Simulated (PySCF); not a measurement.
**C₅H₆F₃NO: a tour of settings**

Aim: see how C₅H₆F₃NO (`FC(F)(F)O[C@H]1C=NCC1`) answers to the choice of functional, basis, grid and SCF options.

Programs: PySCF 2.14.0, with density-fitted response routines of our own. Each step states its level of theory. These are calculated values for one molecule, in the gas phase or a continuum, unless marked as measured. Atoms are numbered from 0 throughout.

### Step 1. Starting geometry

16 atoms, charge 0, multiplicity 1; geometry from: GFN2-xTB.

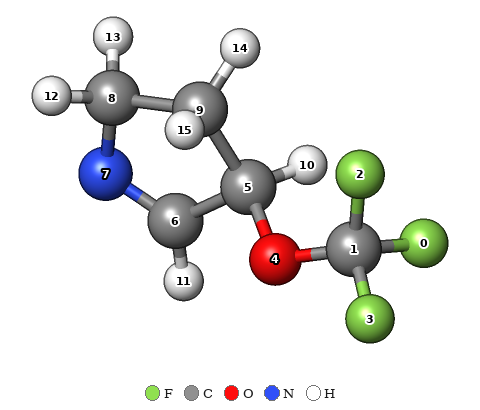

As it starts; fluorine green, carbon grey, oxygen red, nitrogen blue, hydrogen white, atoms numbered; sticks join atoms by distance.

### Step 2. Nuclear shieldings: PBE0/pcSseg-1

What the job is given:

```
{"job": {"kind": "nmr", "xc": "PBE0", "basis": "pcSseg-1"}, "charge": 0, "multiplicity": 1}
F      2.845695     0.058214    -0.856900
C      2.317836     0.540803     0.286843
F      1.930695     1.795465    -0.019715
F      3.312898     0.645728     1.157040
O      1.363718    -0.210885     0.787582
C      0.199956    -0.387537    -0.049770
C     -0.574200    -1.604626     0.423316
N     -1.795300    -1.417262     0.633136
C     -2.156342    -0.047747     0.381304
C     -0.845588     0.725947     0.100457
H      0.534330    -0.530004    -1.085007
H     -0.104089    -2.562272     0.562149
H     -2.703885     0.329862     1.246095
H     -2.834412    -0.030582    -0.475129
H     -0.916952     1.350205    -0.786339
H     -0.581960     1.353634     0.951010
```

Method: GIAO PBE0/pcSseg-1 NMR shielding, non-relativistic, gas phase.

Started as:

```console
OMP_NUM_THREADS=1 python probes_run.py task.json out
```

This one command runs all jobs of the session in turn.

Standard output:

```text
coarse grid: 14560 points
cycle   1  E = -622.6620478670  dE =  1.854e+00  |g| = 1.037e+00  |ddm| = 3.609e+00
cycle   2  E = -622.4929876498  dE =  1.691e-01  |g| = 1.495e+00  |ddm| = 1.267e+00
cycle   3  E = -622.8440465638  dE = -3.511e-01  |g| = 1.066e-01  |ddm| = 7.781e-01
cycle   4  E = -622.8447657403  dE = -7.192e-04  |g| = 8.889e-02  |ddm| = 1.210e-01
cycle   5  E = -622.8464300934  dE = -1.664e-03  |g| = 1.105e-02  |ddm| = 6.761e-02
cycle   6  E = -622.8464514376  dE = -2.134e-05  |g| = 4.237e-03  |ddm| = 1.023e-02
cycle   7  E = -622.8464549654  dE = -3.528e-06  |g| = 5.253e-04  |ddm| = 2.990e-03
final grid: 145288 points
cycle   8  E = -622.9341398350  dE = -5.639e-05  |g| = 1.091e-02  |ddm| = 3.370e-02
cycle   9  E = -622.9341225858  dE =  1.725e-05  |g| = 1.483e-02  |ddm| = 1.630e-02
cycle  10  E = -622.9341627865  dE = -4.020e-05  |g| = 1.325e-03  |ddm| = 9.172e-03
cycle  11  E = -622.9341631181  dE = -3.316e-07  |g| = 4.783e-04  |ddm| = 1.225e-03
cycle  12  E = -622.9341631566  dE = -3.849e-08  |g| = 1.743e-04  |ddm| = 4.198e-04
cycle  13  E = -622.9341631626  dE = -5.990e-09  |g| = 5.200e-05  |ddm| = 1.559e-04
cycle  14  E = -622.9341631630  dE = -4.845e-10  |g| = 1.323e-05  |ddm| = 3.659e-05
converged SCF energy = -622.9341631630

GIAO shielding tensors (ppm)
atom      isotropic    diamagn.    paramagn.     s11        s22        s33       span
  0 F      249.901     472.707    -222.806    159.709    222.091    367.903    208.195
  1 C       55.897     237.031    -181.134     47.078     51.156     69.457     22.379
  2 F      239.948     475.540    -235.592    158.914    210.341    350.590    191.676
  3 F      245.984     466.814    -220.830    175.698    208.531    353.722    178.024
  4 O      200.926     400.088    -199.162    181.408    197.585    223.784     42.376
  5 C       98.517     250.042    -151.524     56.170    108.803    130.579     74.408
  6 C       21.026     252.206    -231.180    -80.503     46.925     96.658    177.161
  7 N     -135.063     328.283    -463.346   -503.260   -133.670    231.742    735.002
  8 C      121.099     248.394    -127.295     80.027    119.274    163.997     83.970
  9 C      153.164     250.032     -96.868    122.008    160.345    177.141     55.133
 10 H       26.378      32.682      -6.304     22.407     28.247     28.479      6.072
 11 H       24.206      29.591      -5.384     22.128     23.807     26.683      4.555
 12 H       27.097      28.875      -1.778     22.960     26.218     32.115      9.155
 13 H       27.477      29.245      -1.768     23.363     26.486     32.581      9.218
 14 H       29.261      31.777      -2.517     24.372     29.120     34.291      9.919
 15 H       29.665      31.788      -2.124     24.146     30.648     34.200     10.054
```

It took 35 s on 1 thread of Arm Neoverse V1, shared host; peak memory 0.87 GiB.

Shifts follow as δ = σ(reference) − σ, with reference shieldings (ppm) from runs at the same level and on the same kind of geometry: ¹H TMS 31.72, ¹³C TMS 186.9, ¹⁹F CFCl3 170.9, ¹⁵N NH3 267.7, ¹⁷O H2O 336.1. The references are single molecules in the gas phase, so shifts against H2O, NH3, PH3, H3PO4 or CFCl3 are not on the usual liquid scales and can be off by tens of ppm. Atoms listed in one row are averaged.

```tsv
atoms	environment	σ (ppm)	δ (ppm)	δ scaled to CDCl3
C6	C=N carbon	21.0	165.9	160.0
C1	CF3 carbon	55.9	131.0	126.0
C5	sp3 CH bonded to O	98.5	88.4	84.4
C8	sp3 CH2 bonded to N	121.1	65.8	62.3
C9	sp3 CH2 in a ring	153.2	33.8	31.0
H11	hydrogen on a C=N carbon	24.21	7.51	7.19
H10	hydrogen on an sp3 CH bonded to O	26.38	5.34	5.14
H12	hydrogen on an sp3 CH2 bonded to N	27.10	4.62	4.46
H13	hydrogen on an sp3 CH2 bonded to N	27.48	4.24	4.10
H14	hydrogen on an sp3 CH2 in a ring	29.26	2.46	2.42
H15	hydrogen on an sp3 CH2 in a ring	29.66	2.05	2.04
F0, F2, F3	fluorine of an OCF3 group	245.3	-74.3	–
O4	ether oxygen	200.9	135.2	–
N7	imine nitrogen	-135.1	402.8	–
```

The scaled column applies a straight-line fit of computed shieldings to shifts measured in CDCl3; 19F shifts take a fit of their own (root-mean-square error 0.16 ppm for H, 1.9 ppm for C).

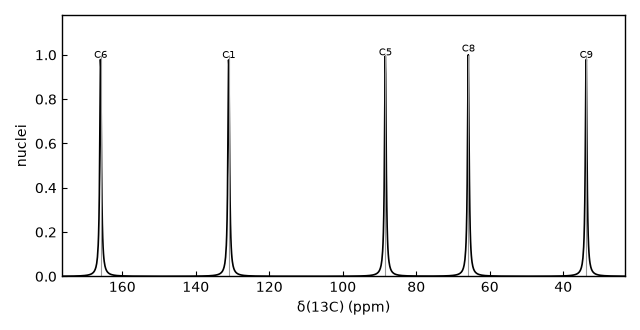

¹³C lines at the computed shifts, without couplings. Lines are broadened to a width of 0.53 ppm (Lorentzian).

Charges from the same density, by scheme (e):

```tsv
atoms	Mulliken	IAO	Hirshfeld	ESP fit
F0, F2, F3	-0.27	-0.29	-0.10	-0.20
C1	0.95	0.95	0.31	0.69
O4	-0.46	-0.36	-0.13	-0.53
C5	-0.08	0.03	0.04	0.74
C6	0.15	0.00	0.04	0.10
N7	-0.38	-0.25	-0.15	-0.50
C8	-0.03	-0.16	-0.02	0.10
C9	-0.21	-0.31	-0.08	-0.15
```

ESP fit charges:

F0 -0.22; C1 0.69; F2 -0.23; F3 -0.16; O4 -0.53; C5 0.74; C6 0.10; N7 -0.50; C8 0.10; C9 -0.15; H10 -0.10; H11 0.07; H12 0.07; H13 0.06; H14 0.01; H15 0.07

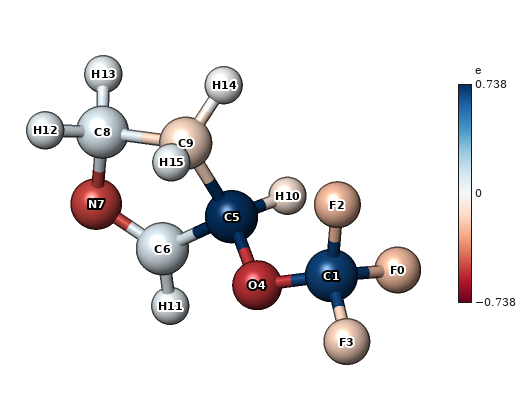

ESP fit charges, as colours on the atoms.

Mayer bond orders: F0–C1 0.99, C1–F2 0.99, C1–F3 1.06, C1–O4 1.14, O4–C5 0.79, C5–C6 0.97, C6–N7 1.96, N7–C8 1.00, C8–C9 1.01, C9–C5 1.03.

Ring of atoms C5, C6, N7, C8, C9: NICS(0) -1.9, NICS(1) -4.1, NICS(1)zz -5.4 ppm (means of both faces). The ring holds saturated atoms, so no π current runs round it: these values come from its σ bonds, any local π bonds and neighbouring rings, and say nothing of aromaticity.

### Step 3. Excited states and response: PBE0/def2-SVPD

Same as in step 2 but for these lines:

```diff
@@ -1,2 +1,2 @@
-{"job": {"kind": "nmr", "xc": "PBE0", "basis": "pcSseg-1"}, "charge": 0, "multiplicity": 1}
+{"job": {"kind": "uv", "xc": "PBE0", "basis": "def2-SVPD", "nstates": 6, "ntriplets": 2}, "charge": 0, "multiplicity": 1}
 F      2.845695     0.058214    -0.856900
```

Method: TDDFT PBE0/def2-SVPD, vertical, gas phase, core orbitals frozen in the response.

Standard output:

```text
coarse grid: 14560 points
cycle   1  E = -622.3023952752  dE =  1.778e+00  |g| = 9.847e-01  |ddm| = 6.156e+00
cycle   2  E = -622.1427253243  dE =  1.597e-01  |g| = 1.412e+00  |ddm| = 2.856e+00
cycle   3  E = -622.4753505888  dE = -3.326e-01  |g| = 1.080e-01  |ddm| = 1.819e+00
cycle   4  E = -622.4764401951  dE = -1.090e-03  |g| = 8.174e-02  |ddm| = 3.088e-01
cycle   5  E = -622.4778809965  dE = -1.441e-03  |g| = 1.063e-02  |ddm| = 1.713e-01
cycle   6  E = -622.4779024547  dE = -2.146e-05  |g| = 3.758e-03  |ddm| = 2.535e-02
cycle   7  E = -622.4779054232  dE = -2.968e-06  |g| = 5.330e-04  |ddm| = 6.305e-03
final grid: 145288 points
cycle   8  E = -622.5655732463  dE = -5.664e-05  |g| = 1.061e-02  |ddm| = 1.436e-01
cycle   9  E = -622.5655558694  dE =  1.738e-05  |g| = 1.441e-02  |ddm| = 4.044e-02
cycle  10  E = -622.5655961236  dE = -4.025e-05  |g| = 1.335e-03  |ddm| = 2.128e-02
cycle  11  E = -622.5655964773  dE = -3.537e-07  |g| = 4.518e-04  |ddm| = 2.385e-03
cycle  12  E = -622.5655965144  dE = -3.711e-08  |g| = 1.576e-04  |ddm| = 1.140e-03
cycle  13  E = -622.5655965194  dE = -5.037e-09  |g| = 5.287e-05  |ddm| = 4.675e-04
cycle  14  E = -622.5655965200  dE = -5.366e-10  |g| = 1.248e-05  |ddm| = 9.266e-05
converged SCF energy = -622.5655965200

Static polarisability (au): isotropic 69.270, principal 56.268 67.077 84.465

Singlet excitations
state   eV       nm        f      main configurations
  1   5.2375    236.7   0.00276   H->L 0.99
  2   7.2782    170.4   0.11209   H-1->L 0.81, H-2->L 0.12
  3   7.3216    169.3   0.01411   H->L+1 0.95
  4   7.7860    159.2   0.06360   H-2->L 0.83, H-1->L 0.10
  5   8.0478    154.1   0.00636   H->L+2 0.88
  6   8.1989    151.2   0.00286   H-1->L+1 0.88, H-3->L 0.08

Triplet excitations (Tamm-Dancoff, eV): 4.3136 4.8828
```

It took 68 s on 1 thread of Arm Neoverse V1, shared host; peak memory 1 GiB.

Frontier orbitals and where they lie:

```tsv
orbital	eV	atoms
HOMO−3	-10.59	C9 20 %, C6 15 %, C8 14 %
HOMO−2	-9.85	O4 44 %, C9 13 %, C5 10 %
HOMO−1	-8.92	N7 28 %, C6 22 %, C8 14 %
HOMO	-7.99	N7 59 %, C6 10 %, C8 10 %
LUMO	-0.75	N7 37 %, C6 32 %, C5 8 %
LUMO+1	0.49	C8 14 %, C9 13 %, H14 10 %
LUMO+2	1.12	H12 12 %, C8 11 %, F0 10 %
```

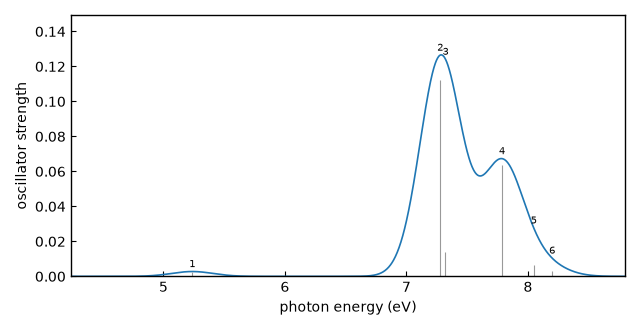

Absorption spectrum from the 6 singlet states computed; above the last one it falls off for lack of states. Lines are broadened to a width of 0.40 eV (Gaussian).

Further results of this job:

```tsv
property	computed
dipole moment (D)	1.91
polarisability (Å³)	10.26
HOMO–LUMO gap (eV)	7.24
−ε(HOMO) (eV)	7.99
```

### Step 4. Nuclear shieldings: BLYP/6-31++G**

Same as in step 3 but for these lines:

```diff
@@ -1,2 +1,2 @@
-{"job": {"kind": "uv", "xc": "PBE0", "basis": "def2-SVPD", "nstates": 6, "ntriplets": 2}, "charge": 0, "multiplicity": 1}
+{"job": {"kind": "nmr", "xc": "BLYP", "basis": "6-31++G**", "pop": false, "grid": 4, "scf": {"guess": "atom"}}, "charge": 0, "multiplicity": 1}
 F      2.845695     0.058214    -0.856900
```

Level: GIAO BLYP/6-31++G** NMR shielding, non-relativistic, gas phase.

Standard output:

```text
final grid: 379936 points
cycle   1  E = -622.8274101185  dE =  2.740e+00  |g| = 1.690e+00  |ddm| = 7.572e+00
cycle   2  E = -619.2931929222  dE =  3.534e+00  |g| = 3.556e+00  |ddm| = 5.301e+01
cycle   3  E = -623.2484302631  dE = -3.955e+00  |g| = 1.036e+00  |ddm| = 5.317e+01
cycle   4  E = -623.4951127621  dE = -2.467e-01  |g| = 2.538e-01  |ddm| = 1.651e+00
cycle   5  E = -623.4982426471  dE = -3.130e-03  |g| = 2.378e-01  |ddm| = 1.369e+00
cycle   6  E = -623.5110346814  dE = -1.279e-02  |g| = 4.237e-02  |ddm| = 3.954e-01
cycle   7  E = -623.5113174029  dE = -2.827e-04  |g| = 2.017e-02  |ddm| = 9.063e-02
cycle   8  E = -623.5113914187  dE = -7.402e-05  |g| = 5.057e-03  |ddm| = 3.777e-02
cycle   9  E = -623.5113962996  dE = -4.881e-06  |g| = 1.714e-03  |ddm| = 1.004e-02
cycle  10  E = -623.5113969096  dE = -6.100e-07  |g| = 3.727e-04  |ddm| = 3.678e-03
cycle  11  E = -623.5113969378  dE = -2.812e-08  |g| = 1.464e-04  |ddm| = 1.083e-03
cycle  12  E = -623.5113969415  dE = -3.697e-09  |g| = 7.503e-05  |ddm| = 3.737e-04
cycle  13  E = -623.5113969425  dE = -1.015e-09  |g| = 2.430e-05  |ddm| = 1.200e-04
cycle  14  E = -623.5113969426  dE = -1.219e-10  |g| = 6.834e-06  |ddm| = 7.836e-05
converged SCF energy = -623.5113969426

GIAO shielding tensors (ppm)
atom      isotropic    diamagn.    paramagn.     s11        s22        s33       span
  0 F      247.731     470.981    -223.250    156.673    223.697    362.824    206.151
  1 C       60.632     240.094    -179.463     53.026     56.294     72.575     19.549
  2 F      240.508     472.985    -232.478    159.045    215.275    347.203    188.158
  3 F      246.351     463.759    -217.408    176.884    207.226    354.942    178.059
  4 O      200.884     393.146    -192.263    186.860    195.978    219.813     32.952
  5 C      103.547     258.732    -155.185     62.501    112.843    135.297     72.796
  6 C       40.126     253.004    -212.877    -41.880     57.081    105.179    147.059
  7 N      -85.188     314.626    -399.815   -391.217    -91.794    227.446    618.664
  8 C      126.080     242.764    -116.684     85.914    124.678    167.647     81.733
  9 C      156.804     250.548     -93.744    127.265    163.049    180.098     52.833
 10 H       26.212      33.693      -7.481     22.692     27.702     28.241      5.549
 11 H       24.403      28.295      -3.892     22.508     23.842     26.860      4.352
 12 H       27.267      29.153      -1.886     23.341     26.831     31.628      8.287
 13 H       27.552      28.913      -1.361     23.646     26.991     32.019      8.373
 14 H       29.408      31.462      -2.054     24.874     29.658     33.692      8.818
 15 H       29.891      31.542      -1.651     24.692     31.151     33.828      9.136
```

Wall time 1.7 min (1 thread of Arm Neoverse V1, shared host); peak memory 0.81 GiB.

This run: δ C6 151.0, C1 130.5, C5 87.6, C8 65.1, H11 7.53, H10 5.73 ppm.

### Step 5. Shielding tensors: B3LYP/pcSseg-1

Same as in step 4 but for these lines:

```diff
@@ -1,2 +1,2 @@
-{"job": {"kind": "nmr", "xc": "BLYP", "basis": "6-31++G**", "pop": false, "grid": 4, "scf": {"guess": "atom"}}, "charge": 0, "multiplicity": 1}
+{"job": {"kind": "nmr", "xc": "B3LYP", "basis": "pcSseg-1", "pop": true, "grid": 4, "scf": {"guess": "huckel"}}, "charge": 0, "multiplicity": 1}
 F      2.845695     0.058214    -0.856900
```

Level: GIAO B3LYP/pcSseg-1 NMR shielding, non-relativistic, gas phase.

Standard output:

```text
final grid: 379936 points
cycle   1  E = -614.5536168605  dE =  4.711e+00  |g| = 6.879e+00  |ddm| = 6.927e+00
cycle   2  E = -596.5663680185  dE =  1.799e+01  |g| = 8.783e+00  |ddm| = 3.848e+01
cycle   3  E = -616.6152515817  dE = -2.005e+01  |g| = 4.695e+00  |ddm| = 3.915e+01
cycle   4  E = -622.5056048116  dE = -5.890e+00  |g| = 2.125e+00  |ddm| = 1.008e+01
cycle   5  E = -623.4001507639  dE = -8.945e-01  |g| = 9.421e-01  |ddm| = 2.213e+00
cycle   6  E = -623.5545891706  dE = -1.544e-01  |g| = 3.939e-01  |ddm| = 8.901e-01
cycle   7  E = -623.5812039984  dE = -2.661e-02  |g| = 1.289e-01  |ddm| = 2.922e-01
cycle   8  E = -623.5840752099  dE = -2.871e-03  |g| = 3.718e-02  |ddm| = 7.983e-02
cycle   9  E = -623.5843382758  dE = -2.631e-04  |g| = 1.302e-02  |ddm| = 2.913e-02
cycle  10  E = -623.5843736532  dE = -3.538e-05  |g| = 5.637e-03  |ddm| = 1.344e-02
cycle  11  E = -623.5843794080  dE = -5.755e-06  |g| = 1.680e-03  |ddm| = 5.502e-03
cycle  12  E = -623.5843799194  dE = -5.113e-07  |g| = 4.421e-04  |ddm| = 1.369e-03
cycle  13  E = -623.5843799608  dE = -4.144e-08  |g| = 8.340e-05  |ddm| = 4.883e-04
cycle  14  E = -623.5843799617  dE = -8.517e-10  |g| = 4.655e-05  |ddm| = 7.863e-05
cycle  15  E = -623.5843799620  dE = -3.538e-10  |g| = 9.287e-06  |ddm| = 3.259e-05
converged SCF energy = -623.5843799620

GIAO shielding tensors (ppm)
atom      isotropic    diamagn.    paramagn.     s11        s22        s33       span
  0 F      246.373     473.627    -227.254    154.067    217.989    367.063    212.996
  1 C       48.373     236.802    -188.429     39.200     43.597     62.321     23.121
  2 F      236.022     476.608    -240.587    153.444    205.453    349.168    195.723
  3 F      241.517     467.564    -226.047    169.546    203.066    351.940    182.395
  4 O      194.070     401.239    -207.169    174.760    190.442    217.008     42.248
  5 C       91.697     249.980    -158.283     48.973    102.098    124.020     75.047
  6 C       15.854     252.227    -236.372    -85.625     42.477     90.711    176.336
  7 N     -141.790     329.183    -470.973   -509.829   -142.481    226.939    736.768
  8 C      114.899     248.578    -133.678     73.642    112.817    158.240     84.598
  9 C      146.948     249.808    -102.861    115.308    154.111    171.424     56.116
 10 H       26.492      33.057      -6.565     22.614     28.186     28.677      6.063
 11 H       24.419      29.984      -5.565     22.365     23.986     26.906      4.541
 12 H       27.245      29.021      -1.776     23.270     26.464     32.002      8.732
 13 H       27.617      29.481      -1.865     23.671     26.733     32.446      8.774
 14 H       29.385      32.060      -2.675     24.735     29.348     34.072      9.337
 15 H       29.789      32.136      -2.347     24.469     30.892     34.004      9.534
```

Wall time 77 s (1 thread of Arm Neoverse V1, shared host); peak memory 0.87 GiB.

In short: δ C6 166.1, C1 133.5, C5 90.2, C8 67.0, H11 7.41, H10 5.34 ppm.

[end of part 1 of 2]
